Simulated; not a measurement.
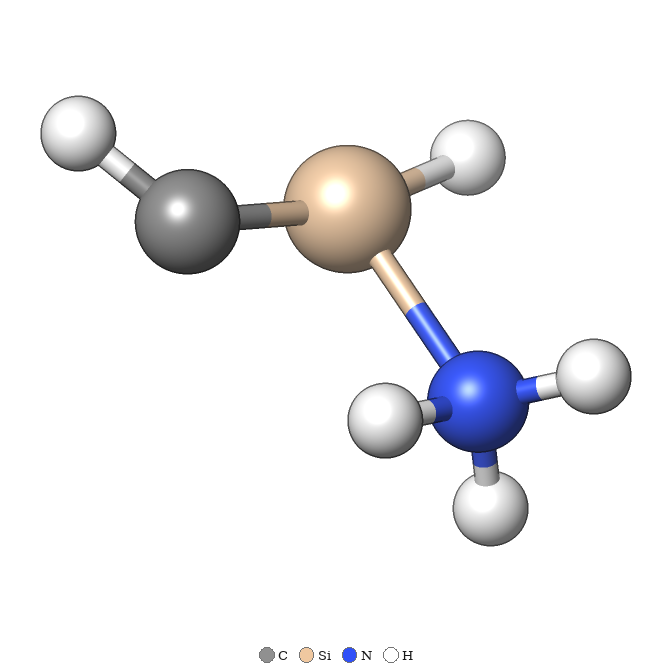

The computed structure is the end point of a PBE-D4/def2-SVP optimisation. No frequency run is at hand to confirm it as a minimum. Properties computed with RKS PBE-D4/def2-SVP.

What does the calculation give?

The species is CH₅NSi.
- dipole moment: 5.39 D
- dispersion correction: −13.1 kJ/mol

The run behind this (8 atoms in its input) needed 30 s (wall time) on 2 threads of Intel Xeon at 2.5 GHz. The host was shared with other jobs. The program was a development build.
